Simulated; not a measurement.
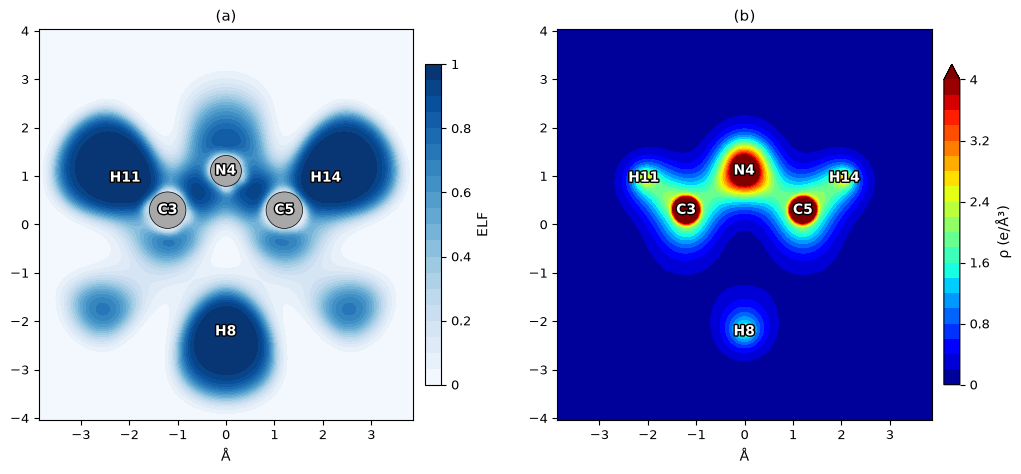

*C$_{5}$H$_{11}$N (SMILES C1CCNCC1). (a) ELF; (b) total electron density on the plane of atoms C3, N4 and C5. Grey discs cover the atomic cores in the ELF map.*

Geometry: PBE0-D4/def2-TZVP.

Computed with RKS PBE0-D4/def2-TZVPP.

```xyz
17

C    -0.1908   -0.1763    1.3212
C     1.1692   -0.3904    0.6699
C     1.0051   -0.7830   -0.7945
N     0.1863    0.1363   -1.5661
C    -1.1060    0.3714   -0.9453
C    -1.0246    0.8093    0.5132
H    -0.0759    0.1684    2.3529
H    -0.7196   -1.1369    1.3703
H     1.7390   -1.1573    1.2048
H     1.7534    0.5369    0.7293
H     1.9788   -0.8764   -1.2834
H     0.5316   -1.7720   -0.8498
H     0.6759    1.0177   -1.6723
H    -1.6503    1.1082   -1.5425
H    -1.6766   -0.5645   -1.0074
H    -2.0304    0.9039    0.9357
H    -0.5652    1.8048    0.5638
```

Question: Describe what can be read from this map.

Answer: The plane passes through C, N and H nuclei.
C–N (1.45 Å): ρ at the midpoint is about 1.9 e/Å³; the ELF peaks at about 0.95 between the atoms, as expected for a covalent bond.
C–H (1.09 Å): the density is about 2 e/Å³ at the midpoint; the ELF climbs to about 1 towards the hydrogen, as it does in any bond to H (a covalent bond by its length).

The PBE0-D4/def2-TZVPP single point behind this (17 atoms in its input) took 2.2 s of wall time on one NVIDIA H100 GPU, with 2 threads of AMD EPYC 7R13. Launch command: `dft run in.yaml --threads 2 --pin off --events-out ev --progress --plain --max-ram 22528MiB --backend cuda --devices 0, --max-vram 18GiB`. The host and GPU were shared, and the program was a development build.
